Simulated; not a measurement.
# Run report: Si62P (charge −1), single-point calculation (part 1 of 2)

The run: single-point calculation of Si62P (defect cell, 63 atoms in the cell, total charge −1). Method and program: DFT, HSE06, PAW, plane waves (unnamed code).

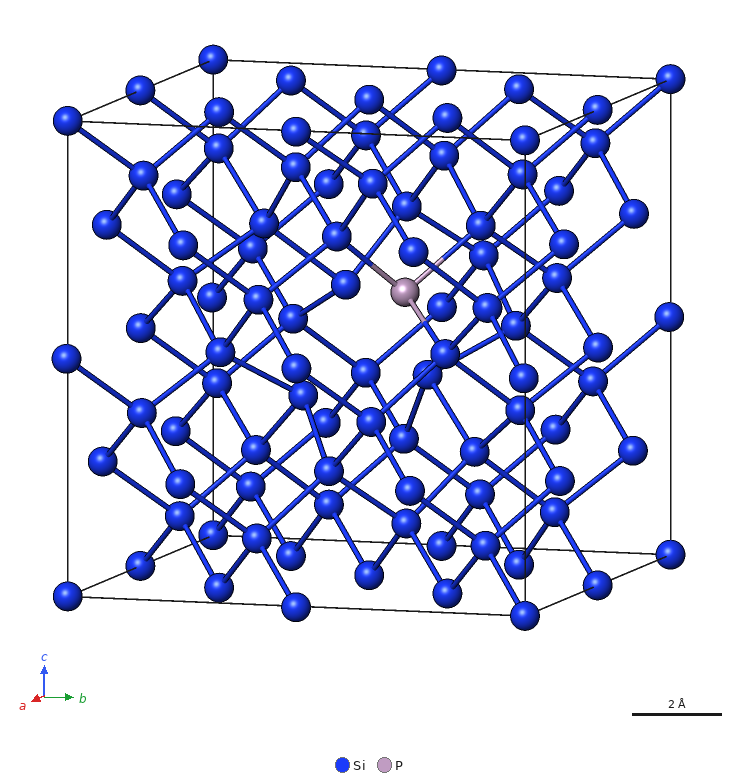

The input geometry (ball-and-stick view of the cell of the calculation, seen slightly off an axis). An atom can appear more than once, as a periodic image.

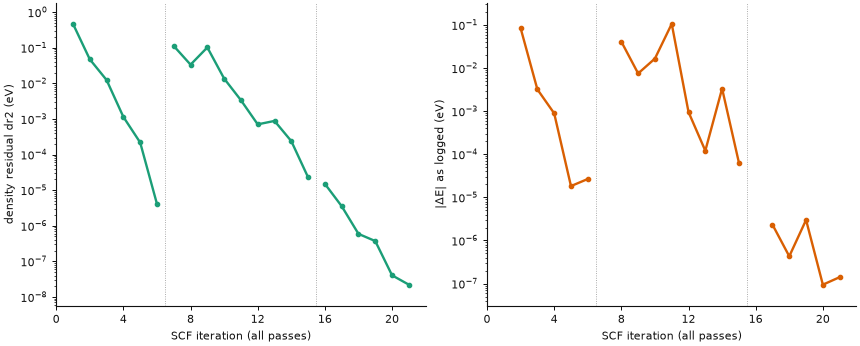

Convergence of the self-consistent field: density residual dr2 and size of the energy change against the SCF iteration. The run starts with a semilocal functional; after that each stretch between dotted lines is one SCF of the hybrid functional between two exact rebuilds of the exchange operator by the outer loop. Early passes are stopped at a loose threshold. The passes take 6, 9 and 6 iterations.

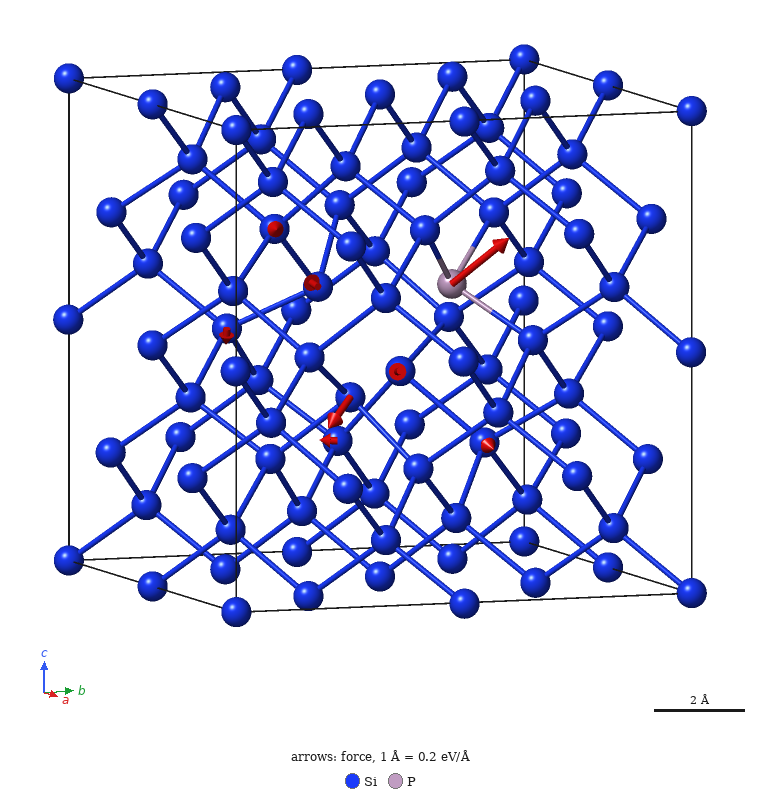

Forces on the atoms as red arrows (ball-and-stick view of the cell of the calculation, seen slightly off an axis); the smallest are left out. The largest act on P63 (0.35 eV/Å); Si59 (0.21 eV/Å); Si41 (0.15 eV/Å); Si24 (0.13 eV/Å). Atoms are counted from 1 in the order of the input and aren't labelled in the picture. 

The input that produced these results follows, with the program's output.

**Input**
```yaml
crystal:
  lattice:
    - [10.865579, 0.000000, 0.000000]
    - [0.000000, 10.865579, 0.000000]
    - [0.000000, 0.000000, 10.865579]
  atoms:
    - { symbol: Si, position: [0.999994, 0.999837, 0.000263] }
    - { symbol: Si, position: [0.001931, 0.997758, 0.500077] }
    - { symbol: Si, position: [0.002428, 0.500005, 0.998290] }
    - { symbol: Si, position: [0.998743, 0.499530, 0.499934] }
    - { symbol: Si, position: [0.500413, 0.999733, 0.000025] }
    - { symbol: Si, position: [0.498803, 0.000119, 0.499928] }
    - { symbol: Si, position: [0.498843, 0.499566, 0.000712] }
    - { symbol: Si, position: [0.128528, 0.122747, 0.123955] }
    - { symbol: Si, position: [0.126890, 0.126765, 0.624593] }
    - { symbol: Si, position: [0.127689, 0.623896, 0.128020] }
    - { symbol: Si, position: [0.117359, 0.628740, 0.629325] }
    - { symbol: Si, position: [0.624591, 0.125363, 0.125864] }
    - { symbol: Si, position: [0.623711, 0.131200, 0.620730] }
    - { symbol: Si, position: [0.624458, 0.620879, 0.130722] }
    - { symbol: Si, position: [0.252947, 0.250315, 0.999144] }
    - { symbol: Si, position: [0.251198, 0.254467, 0.498215] }
    - { symbol: Si, position: [0.252628, 0.749042, 0.001307] }
    - { symbol: Si, position: [0.251399, 0.741748, 0.503291] }
    - { symbol: Si, position: [0.748070, 0.250761, 0.996495] }
    - { symbol: Si, position: [0.747839, 0.253449, 0.491577] }
    - { symbol: Si, position: [0.746922, 0.749666, 0.004476] }
    - { symbol: Si, position: [0.745937, 0.744419, 0.507722] }
    - { symbol: Si, position: [0.377409, 0.372953, 0.128371] }
    - { symbol: Si, position: [0.374754, 0.409063, 0.592030] }
    - { symbol: Si, position: [0.378595, 0.867172, 0.132772] }
    - { symbol: Si, position: [0.376804, 0.871680, 0.625236] }
    - { symbol: Si, position: [0.876101, 0.373963, 0.121545] }
    - { symbol: Si, position: [0.870653, 0.375790, 0.622913] }
    - { symbol: Si, position: [0.875736, 0.873914, 0.126639] }
    - { symbol: Si, position: [0.871785, 0.877026, 0.626278] }
    - { symbol: Si, position: [0.253528, 0.998385, 0.251408] }
    - { symbol: Si, position: [0.252412, 0.000346, 0.749450] }
    - { symbol: Si, position: [0.252041, 0.497090, 0.255691] }
    - { symbol: Si, position: [0.249789, 0.502673, 0.744187] }
    - { symbol: Si, position: [0.748161, 0.996146, 0.251284] }
    - { symbol: Si, position: [0.746587, 0.004624, 0.749181] }
    - { symbol: Si, position: [0.749719, 0.491567, 0.251536] }
    - { symbol: Si, position: [0.746010, 0.507524, 0.745128] }
    - { symbol: Si, position: [0.377632, 0.128373, 0.373791] }
    - { symbol: Si, position: [0.378043, 0.132116, 0.867645] }
    - { symbol: Si, position: [0.377756, 0.588853, 0.410311] }
    - { symbol: Si, position: [0.376743, 0.624809, 0.872444] }
    - { symbol: Si, position: [0.874939, 0.122149, 0.374816] }
    - { symbol: Si, position: [0.875349, 0.125979, 0.874223] }
    - { symbol: Si, position: [0.870973, 0.622531, 0.375886] }
    - { symbol: Si, position: [0.872125, 0.626249, 0.877425] }
    - { symbol: Si, position: [0.998298, 0.245525, 0.246195] }
    - { symbol: Si, position: [0.999229, 0.252142, 0.748694] }
    - { symbol: Si, position: [0.999851, 0.748375, 0.252807] }
    - { symbol: Si, position: [0.995137, 0.754541, 0.754595] }
    - { symbol: Si, position: [0.508754, 0.255184, 0.255308] }
    - { symbol: Si, position: [0.496162, 0.268943, 0.730641] }
    - { symbol: Si, position: [0.496779, 0.729629, 0.269348] }
    - { symbol: Si, position: [0.507709, 0.746565, 0.747108] }
    - { symbol: Si, position: [0.120216, 0.371688, 0.372453] }
    - { symbol: Si, position: [0.128358, 0.374779, 0.872820] }
    - { symbol: Si, position: [0.129268, 0.871676, 0.375920] }
    - { symbol: Si, position: [0.127219, 0.876047, 0.876768] }
    - { symbol: Si, position: [0.614009, 0.392053, 0.389062] }
    - { symbol: Si, position: [0.622576, 0.378550, 0.869729] }
    - { symbol: Si, position: [0.622670, 0.869209, 0.378846] }
    - { symbol: Si, position: [0.625437, 0.875350, 0.875244] }
    - { symbol: P, position: [0.614787, 0.614972, 0.615419] }
  symmetry: { detect: false }
kpoints:
  mp_grid: { grid: [1, 1, 1], shift: [0.25, 0.25, 0.25] }
hamiltonian:
  xc: hse06
total_charge: -1
scf:
  occupations: { method: fermi_dirac, width: 0.01 }
output:
  forces: true
  eigenvalues: true
  populations: true
  charged_corrections: { epsilon: 11.7 }
  eigenstates: { kpoints: [[0.25, 0.25, 0.25]], e_range: [-6.0, 6.0], localisation: true }
  write_density: true
  write_potential: true
  elf: true
  volumetric_format: npy
```

Command:
```bash
dft run in.yaml --threads 5 --pin off --max-ram 61750MiB --runs-dir r --events-out ev --progress --plain --backend cuda --devices 0, --max-vram 37GiB
```

**The program's output**
```
Pseudopotentials: kind: paw
Functional definition: HSE06
  parameter a = 0.25
  parameter omega = 0.11/bohr
  exchange = pbe_x - a*pbe_x_sr(omega) + a*exact_x_sr(omega)
  correlation = pbe_c
Crystal: 63 atoms, lattice volume = 1282.799 Å³
Basis set: ecut = 420 eV, 25173 PW (Γ), exchange–correlation on 150×150×150 points (8 copies of the dense FFT grid, shifted against one another)
Bands: 190, of which v1, the nominal top of the filled ones, is band 127 counted from 1 (126 counted from 0)
Symmetry: 1 space group operations
k-points: 1
Non-local potential: Si, projectors of the file, l = 0: 2, l = 1: 2, l = 2: 2
Non-local potential: P, projectors of the file, l = 0: 2, l = 1: 2, l = 2: 2
PAW form: soft (Blöchl's): semilocal exchange-correlation on the pseudo side does not see the compensation charge
PAW frozen core: Si, regenerated for the run's functional, and the local potential with it (the file was generated under x = pbe(κ = 0.804, μ = 0.2195149727645171), c = pbe(β = 0.06672455060314922))
PAW frozen core: P, regenerated for the run's functional, and the local potential with it (the file was generated under x = pbe(κ = 0.804, μ = 0.2195149727645171), c = pbe(β = 0.06672455060314922))
PAW one-centre angular grid: Si, 110 points (default); XC on 64 Gauss nodes
PAW one-centre angular grid: P, 110 points (default); XC on 64 Gauss nodes
Initial density: superposition of atomic densities (neutral atoms scaled as one to the charged cell's electrons: chi_scale 0, normalization atom), corrected by the library's trained network
Initial wavefunctions: pseudopotential atomic-orbital guess
Functional: x = pbe(κ = 0.804, μ = 0.2195149727645171), c = pbe(β = 0.06672455060314922), warm-up for x = pbe(κ = 0.804, μ = 0.2195149727645171) + 0.25 (exact − pbe) at short range (hse, ω = 0.20786987370883472 Å⁻¹), c = pbe(β = 0.06672455060314922); HSE06 as pw.x's `hse` composes it (authors' and Libxc's form: `xc: wpbeh`)
SCF iter   1: F=—  HF=-40166.810140 eV  |F-HF|=—  |Δ(HF+E_count)|=         —  Δρ=3.90e-3  dr2=4.68e-1  ethr=1.77e-3  ⟨swp⟩=14.0  Hψ=1139  notcnv=0
preconditioner: auto → none  [insulator: Δε(μ)=0.601 eV  Ē_g=7.765 eV  σ=0.010 eV  W_gap=1.00  n_scr=178 (ndim 8)  ℏωp=16.5 eV  f_vac=0.000  D(μ)=0.00/eV (n_scr^D=0)]
SCF iter   2: F=—  HF=-40166.725353 eV  |F-HF|=—  |Δ(HF+E_count)|=   8.48e-2  Δρ=1.61e-3  dr2=4.73e-2  ethr=1.84e-4  ⟨swp⟩=7.0  Hψ=499  notcnv=0  defer=1
SCF iter   3: F=—  HF=-40166.722149 eV  |F-HF|=—  |Δ(HF+E_count)|=   3.20e-3  Δρ=6.68e-4  dr2=1.24e-2  ethr=1.86e-5  ⟨swp⟩=10.0  Hψ=570  notcnv=0  defer=1
iter 4 solved again at ethr=4.36e-7 eV; its pass at ethr=4.88e-6 eV (dr2=1.11e-3 eV) is discarded
SCF iter   4: F=—  HF=-40166.721258 eV  |F-HF|=—  |Δ(HF+E_count)|=   8.91e-4  Δρ=2.09e-4  dr2=1.14e-3  ethr=4.36e-7  ⟨swp⟩=3.0  Hψ=812  notcnv=0
SCF iter   5: F=—  HF=-40166.721239 eV  |F-HF|=—  |Δ(HF+E_count)|=   1.83e-5  Δρ=6.15e-5  dr2=2.18e-4  ethr=4.36e-7  ⟨swp⟩=4.0  Hψ=359  notcnv=0
SCF iter   6: F=-40166.721214 eV  HF=-40166.721213 eV  |F-HF|=1.26e-6  |Δ(HF+E_count)|=   2.67e-5  Δρ=1.74e-5  dr2=4.10e-6  ethr=8.57e-8  ⟨swp⟩=3.0  Hψ=343  notcnv=0
SCF 1 stopped early in 6 iterations: F = -40166.721214 eV  dr2 = 4.10e-6
  greatest PAW one-centre occupation: 0.803 electrons in one spin orbital (limit 2), on the P atom at site 62 (counted from 0), in its partial waves of l = 0
Initial density: handed on by an earlier stage of this run
Initial wavefunctions: those handed on with the density
Functional: x = pbe(κ = 0.804, μ = 0.2195149727645171) + 0.25 (exact − pbe) at short range (hse, ω = 0.20786987370883472 Å⁻¹), c = pbe(β = 0.06672455060314922); HSE06 as pw.x's `hse` composes it (authors' and Libxc's form: `xc: wpbeh`)
Exchange kernel: α = 0.2500, screened, ω = 0.2079 Å⁻¹, Wigner–Seitz truncation, v(0) = 943.1428 eV·Å³, q-mesh 1×1×1, nearest image of the exchange supercell L = 10.87 Å, pair-density grid 45×45×45, without the augmentation charges, whose exchange is taken in its separable form (sized by the pseudopotential files, 75×75×75 at the most)
Frozen-core exchange: fock
```

Timing: the HSE06 single point behind this (63 atoms in its input) needed 24 s (wall time) on one NVIDIA H100 GPU, with 5 threads of AMD EPYC 7R13. The host was shared, so the time is rough. The unnamed code was a development build.
